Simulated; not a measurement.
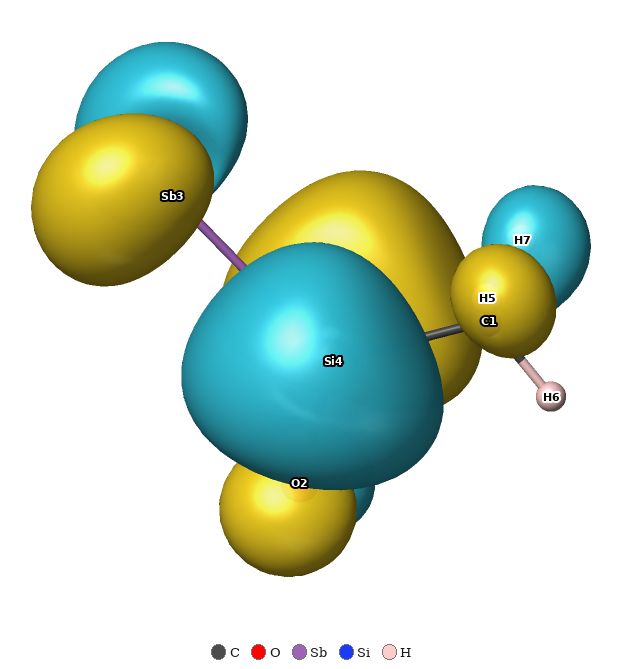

*CH3OSbSi (triplet). The LUMO (α) at ±0.08 Å⁻³ᐟ² (yellow and cyan are the two phases), seen at a tilt.*

Geometry: PBE0-D3(BJ)/def2-SVP; core potentials replace the inner electrons of Sb.

Computed with isolated molecule in a Gaussian basis; Kohn-Sham density functional theory, functional PBE0.

The calculation's input:

```
crystal:
  periodic: [false, false, false]
  atoms:
    - {symbol: C, position_ang: [1.184628, -1.388419, -1.455855]}
    - {symbol: O, position_ang: [1.388285, -0.359450, 1.370488]}
    - {symbol: Sb, position_ang: [-1.990063, -1.324447, 0.576710]}
    - {symbol: Si, position_ang: [0.522627, -0.933453, 0.231966]}
    - {symbol: H, position_ang: [0.665149, -0.808734, -2.235970]}
    - {symbol: H, position_ang: [2.264570, -1.185268, -1.504912]}
    - {symbol: H, position_ang: [1.001319, -2.455805, -1.659904]}
basis:
  gaussian:
    orbitals: def2-TZVPD
hamiltonian:
  xc: pbe0
magnetization:
  spin_polarized: true
  initial_magnetization: 2
output:
  forces: true
  orbitals: {seedname: orbitals}
```

Launched as:

```sh
dft run input.yaml --threads 1 --pin off --max-ram 2610MiB --events-out events.jsonl --progress --plain --runs-dir runs
```

What is the character of this orbital?

Answer. By Hirshfeld shares it lies mainly on Si4 (about 55 %), Sb3 (about 20 %), O2 (about 15 %) and C1 (about 5 %). Its energy is −1.43 eV.

Run time: the run behind this (7 atoms in its input) took 21 s on one thread of Arm Neoverse V1. The host was shared with other jobs. The program was a development build.
